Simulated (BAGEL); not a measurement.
# NH3 (ammonia): a chain of runs

Wanted: the energy (HF/def2-SVP), then the energy (NEVPT2(2,2)/def2-SVP), then the energy (CASPT2(2,2)/def2-SVP) of NH3 (ammonia). 

Program for the calculation: BAGEL 1.2.2.

## (1) The molecule

NH3: 4 atoms, total charge 0, spin state singlet. SMILES: `N`. The N1–H3 distance was set to 2.329 Å, away from the relaxed value. At this shape a bond of the SMILES string is far longer than usual.

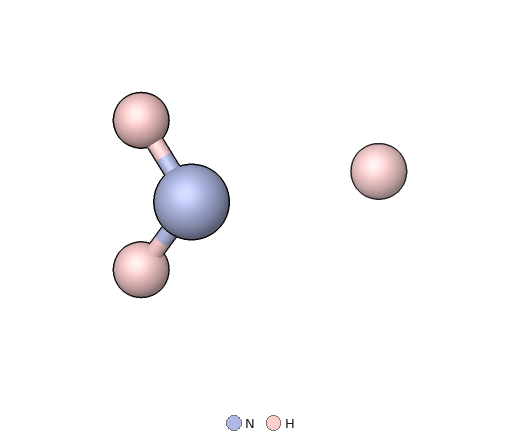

Viewed from a chosen angle; nitrogen light blue, hydrogen pink.

## (2) A single-point energy at HF/def2-SVP (density fitting with svp-jkfit) (run 1)

hf.json

```json
{ "bagel" : [

{
  "title" : "molecule",
  "basis" : "svp",
  "df_basis" : "svp-jkfit",
  "angstrom" : false,
  "geometry" : [
    { "atom" : "N", "xyz" : [     1.87634686,     1.82603480,     0.77425670 ] },
    { "atom" : "H", "xyz" : [     2.93531159,     0.78424768,     1.98037440 ] },
    { "atom" : "H", "xyz" : [    -1.67709414,    -0.57058391,    -0.22470733 ] },
    { "atom" : "H", "xyz" : [     2.89080854,     2.02409699,    -0.83603562 ] }
  ]
},

{
  "title" : "hf"
},

{
  "title" : "print",
  "file" : "orbitals.molden",
  "orbitals" : true
}

]}
```

Started as:

```
$ BAGEL_NUM_THREADS=1 BAGEL hf.json > hf.out
```

The log of the run:

```text
* using 1 threads per process

  ===============================================================
  ===============================================================

  *** Geometry ***

  { "atom" : "N", "xyz" : [      1.876347,      1.826035,      0.774257 ] },
  { "atom" : "H", "xyz" : [      2.935312,      0.784248,      1.980374 ] },
  { "atom" : "H", "xyz" : [     -1.677094,     -0.570584,     -0.224707 ] },
  { "atom" : "H", "xyz" : [      2.890809,      2.024097,     -0.836036 ] },

  Number of auxiliary basis functions:      131

  Since a DF basis is specified, we compute 2- and 3-index integrals:
    o Being stored without compression. Storage requirement is 0.001 GB

  Number of basis functions:       29
  Number of electrons      :       10

    * METHOD: MOLECULE                             0.02

  *** RHF ***

  === Nuclear Repulsion ===
     9.6101333356

      * DIIS with orbital gradients will be used.

  === RHF iteration (svp) ===
      0        -55.60698169          0.05674577           0.00
      1        -55.55380251          0.07184862           0.00
      2        -55.89579617          0.00803155           0.00
      3        -55.90126843          0.00312913           0.00
      4        -55.90214503          0.00076219           0.00
      5        -55.90221725          0.00019837           0.00
      6        -55.90223211          0.00013324           0.00
      7        -55.90223935          0.00004297           0.00
      8        -55.90224011          0.00000732           0.00
      9        -55.90224013          0.00000169           0.00
     10        -55.90224013          0.00000038           0.00
     11        -55.90224013          0.00000005           0.00
     12        -55.90224013          0.00000002           0.00
     13        -55.90224013          0.00000001           0.00
    * SCF iteration converged.

    * Permanent dipole moment:
           (   -0.814753,     0.278166,     0.135325) a.u.

    * METHOD: HF                                   0.03

    * METHOD: PRINT                                0.00

  ===============================================================
```

Wall time 0.18 s (1 thread of Arm Neoverse V2, shared host).

## (3) The energy at NEVPT2(2,2)/def2-SVP (density fitting with svp-jkfit) (run 2)

calc.json

```json
{ "bagel" : [

{
  "title" : "molecule",
  "basis" : "svp",
  "df_basis" : "svp-jkfit",
  "angstrom" : "false",
  "geometry" : [
    { "atom" : "N", "xyz" : [  1.87634686,  1.82603480,  0.77425670 ] },
    { "atom" : "H", "xyz" : [  2.93531159,  0.78424768,  1.98037440 ] },
    { "atom" : "H", "xyz" : [ -1.67709414, -0.57058391, -0.22470733 ] },
    { "atom" : "H", "xyz" : [  2.89080854,  2.02409699, -0.83603562 ] }
  ]
},
{ "title" : "hf" },
{ "title" : "casscf", "nstate" : 1, "nact" : 2, "nclosed" : 4, "active" : [5, 6], "maxiter" : 200, "natocc" : "true" },
{ "title" : "nevpt2", "nstate" : 1, "nact" : 2, "nclosed" : 4, "active" : [5, 6], "maxiter" : 200, "natocc" : "true", "ncore" : 1 },
{ "title" : "print", "file" : "orbitals.molden", "orbitals" : "true" }

]}
```

Started as:

```
$ BAGEL_NUM_THREADS=1 BAGEL calc.json > calc.out
```

The log of the run:

```text
* using 1 threads per process

  ===============================================================
  ===============================================================

  *** Geometry ***

  { "atom" : "N", "xyz" : [      1.876347,      1.826035,      0.774257 ] },
  { "atom" : "H", "xyz" : [      2.935312,      0.784248,      1.980374 ] },
  { "atom" : "H", "xyz" : [     -1.677094,     -0.570584,     -0.224707 ] },
  { "atom" : "H", "xyz" : [      2.890809,      2.024097,     -0.836036 ] },

  Number of auxiliary basis functions:      131

  Since a DF basis is specified, we compute 2- and 3-index integrals:
    o Being stored without compression. Storage requirement is 0.001 GB

  Number of basis functions:       29
  Number of electrons      :       10

    * METHOD: MOLECULE                             0.02

  *** RHF ***

  === Nuclear Repulsion ===
     9.6101333356

      * DIIS with orbital gradients will be used.

  === RHF iteration (svp) ===
      0        -55.60698169          0.05674577           0.00
      1        -55.55380251          0.07184862           0.00
      2        -55.89579617          0.00803155           0.00
      3        -55.90126843          0.00312913           0.00
      4        -55.90214503          0.00076219           0.00
      5        -55.90221725          0.00019837           0.00
      6        -55.90223211          0.00013324           0.00
      7        -55.90223935          0.00004297           0.00
      8        -55.90224011          0.00000732           0.00
      9        -55.90224013          0.00000169           0.00
     10        -55.90224013          0.00000038           0.00
     11        -55.90224013          0.00000005           0.00
     12        -55.90224013          0.00000002           0.00
     13        -55.90224013          0.00000001           0.00
    * SCF iteration converged.

    * Permanent dipole moment:
           (   -0.814753,     0.278166,     0.135325) a.u.

    * METHOD: HF                                   0.03

  ---------------------------
      CASSCF calculation
  ---------------------------

    ==== Active orbitals : =====
         Orbital 5
         Orbital 6
    ============================

    * nstate   :      1
    * nclosed  :      4
    * nact     :      2
    * nvirt    :     23
  === CASSCF iteration (svp) ===

    * Using the second-order algorithm

      0  0       -55.99754913     1.94e-02      0.00

      1  0       -56.02021908     2.46e-03      0.01

      2  0       -56.02049217     3.40e-04      0.01

      3  0       -56.02049738     6.21e-05      0.01

      4  0       -56.02049759     1.32e-05      0.01

      5  0       -56.02049760     2.99e-06      0.01

      6  0       -56.02049760     7.00e-07      0.01

      7  0       -56.02049760     1.66e-07      0.01

      8  0       -56.02049760     3.95e-08      0.01

      9  0       -56.02049760     9.45e-09      0.01

    * Second-order optimization converged. *

     guess   0:   closed 1.                   open ..

  === FCI iteration ===

      0  0       -55.88635576     1.05e-01      0.00
      1  0       -56.02048258     1.28e-03      0.00
      2  0 *     -56.02049760     7.22e-16      0.00

     * ci vector, state   0, <S^2> = 0.0000
       2.     0.8426481683
       .2    -0.5384645434

    * METHOD: CASSCF                               0.08

    * freezing 1 orbital

  === DF-NEVPT2 calculation ===

    * 3-index integral transformation done
    * assembly done

      NEVPT2 correlation energy:   -0.1496760486      0.01

          (+0)     -0.1003839967
          (+0)'    -0.0108184476
          (+1)     -0.0068661910
          (+1)'    -0.0000000000
          (+2)     -0.0001580667
          (-1)     -0.0309422967
          (-1)'     0.0000000000
          (-2)     -0.0005070500

      NEVPT2 total energy:        -56.1701736486

    * METHOD: NEVPT2                               0.01

    * METHOD: PRINT                                0.00

  ===============================================================
```

Run time: 0.28 s. Hardware: 1 thread of Arm Neoverse V2, shared host.

## (4) The energy at CASPT2(2,2)/def2-SVP (density fitting with svp-jkfit) (run 3)

calc.json

```json
{ "bagel": [

{
  "title": "molecule",
  "basis": "svp",
  "df_basis": "svp-jkfit",
  "geometry": [
    { "atom": "N", "xyz": [  1.87634686,  1.82603480,  0.77425670 ] },
    { "atom": "H", "xyz": [  2.93531159,  0.78424768,  1.98037440 ] },
    { "atom": "H", "xyz": [ -1.67709414, -0.57058391, -0.22470733 ] },
    { "atom": "H", "xyz": [  2.89080854,  2.02409699, -0.83603562 ] }
  ]
},
{ "title": "hf" },
{ "title": "casscf", "nstate": 1, "nact": 2, "nclosed": 4, "active": [5, 6], "maxiter": 200, "natocc": "true" },
{ "title": "print", "file": "orbitals.molden", "orbitals": "true" },
{ "title": "smith", "method": "caspt2", "ms": "true", "xms": "true", "sssr": "true", "shift": 0.2, "shift_imag": "true", "ncore": 1 }

]}
```

Started as:

```
$ BAGEL_NUM_THREADS=1 BAGEL calc.json > calc.out
```

The log of the run:

```text
* using 1 threads per process

  ===============================================================
  ===============================================================

  *** Geometry ***

  { "atom" : "N", "xyz" : [      1.876347,      1.826035,      0.774257 ] },
  { "atom" : "H", "xyz" : [      2.935312,      0.784248,      1.980374 ] },
  { "atom" : "H", "xyz" : [     -1.677094,     -0.570584,     -0.224707 ] },
  { "atom" : "H", "xyz" : [      2.890809,      2.024097,     -0.836036 ] },

  Number of auxiliary basis functions:      131

  Since a DF basis is specified, we compute 2- and 3-index integrals:
    o Being stored without compression. Storage requirement is 0.001 GB

  Number of basis functions:       29
  Number of electrons      :       10

    * METHOD: MOLECULE                             0.02

  *** RHF ***

  === Nuclear Repulsion ===
     9.6101333356

      * DIIS with orbital gradients will be used.

  === RHF iteration (svp) ===
      0        -55.60698169          0.05674577           0.00
      1        -55.55380251          0.07184862           0.00
      2        -55.89579617          0.00803155           0.00
      3        -55.90126843          0.00312913           0.00
      4        -55.90214503          0.00076219           0.00
      5        -55.90221725          0.00019837           0.00
      6        -55.90223211          0.00013324           0.00
      7        -55.90223935          0.00004297           0.00
      8        -55.90224011          0.00000732           0.00
      9        -55.90224013          0.00000169           0.00
     10        -55.90224013          0.00000038           0.00
     11        -55.90224013          0.00000005           0.00
     12        -55.90224013          0.00000002           0.00
     13        -55.90224013          0.00000001           0.00
    * SCF iteration converged.

    * Permanent dipole moment:
           (   -0.814753,     0.278166,     0.135325) a.u.

    * METHOD: HF                                   0.03

  ---------------------------
      CASSCF calculation
  ---------------------------

    ==== Active orbitals : =====
         Orbital 5
         Orbital 6
    ============================

    * nstate   :      1
    * nclosed  :      4
    * nact     :      2
    * nvirt    :     23
  === CASSCF iteration (svp) ===

    * Using the second-order algorithm

      0  0       -55.99754913     1.94e-02      0.00

      1  0       -56.02021908     2.46e-03      0.01

      2  0       -56.02049217     3.40e-04      0.01

      3  0       -56.02049738     6.21e-05      0.01

      4  0       -56.02049759     1.32e-05      0.01

      5  0       -56.02049760     2.99e-06      0.01

      6  0       -56.02049760     7.00e-07      0.01

      7  0       -56.02049760     1.66e-07      0.01

      8  0       -56.02049760     3.95e-08      0.01

      9  0       -56.02049760     9.45e-09      0.01

    * Second-order optimization converged. *

     guess   0:   closed 1.                   open ..

  === FCI iteration ===

      0  0       -55.88635576     1.05e-01      0.00
      1  0       -56.02048258     1.28e-03      0.00
      2  0 *     -56.02049760     7.22e-16      0.00

     * ci vector, state   0, <S^2> = 0.0000
       2.     0.8426481683
       .2    -0.5384645434

    * METHOD: CASSCF                               0.08

    * METHOD: PRINT                                0.00

  === SMITH program ===

    * freezing 1 orbital

    * Approximate memory requirement for SMITH calulation per MPI process:
      o Storage requirement for T-amplitude, lambda, and residual is 0.00 GB
      o Storage requirement for MO integrals is 0.00 GB
    * Calculating and saving rdm4f

    * Zeroth order energy : state  0       -0.4027273882

    * CASPT2 iteration is performed using orthogonal basis

      -------------------------------------------  CASPT2 iteration  ---------------------------------------------------
       #      aibj      arbs      arbi      airj      risj      airs      arst      rist         Etot      error   time
      ------------------------------------------------------------------------------------------------------------------

       0  -0.10003  -0.00065  -0.03339  -0.00744  -0.00023  -0.01115  -0.00000  -0.00000   -0.1528871  0.0011655   0.01
       1  -0.10003  -0.00065  -0.03343  -0.00744  -0.00024  -0.01119  -0.00000   0.00000   -0.1529745  0.0000773   0.01
       2  -0.10003  -0.00065  -0.03343  -0.00744  -0.00024  -0.01119  -0.00000  -0.00000   -0.1529751  0.0000086   0.01
       3  -0.10003  -0.00065  -0.03343  -0.00744  -0.00024  -0.01119  -0.00000  -0.00000   -0.1529751  0.0000015   0.01
       4  -0.10003  -0.00065  -0.03343  -0.00744  -0.00024  -0.01119   0.00000  -0.00000   -0.1529751  0.0000002   0.01

      ------------------------------------------------------------------------------------------------------------------

    * CASPT2 energy : state  0      -56.1741525370
        w/o shift correction        -56.1734726644
        reference weight              0.9553644942

    * METHOD: SMITH                                0.04

  ===============================================================
```

Wall time 0.3 s (1 thread of Arm Neoverse V2, shared host).

## (5) Summary of results

| quantity | value |
| --- | --- |
| run 1, HF/def2-SVP: total energy | -55.90224 Eh |
| run 1, HF/def2-SVP: dipole moment | 2.22 D |
| run 1, HF/def2-SVP: HOMO energy | -9.35 eV |
| run 1, HF/def2-SVP: LUMO energy | -0.45 eV |
| run 1, HF/def2-SVP: HOMO–LUMO gap | 8.90 eV |
| run 2, NEVPT2(2,2)/def2-SVP: total energy | -56.17017 Eh |
| run 3, CASPT2(2,2)/def2-SVP: total energy | -56.17415 Eh |

One bond (run 1, HF/def2-SVP) is far stretched, which a spin-restricted single reference describes badly; a broken-symmetry solution may lie lower.
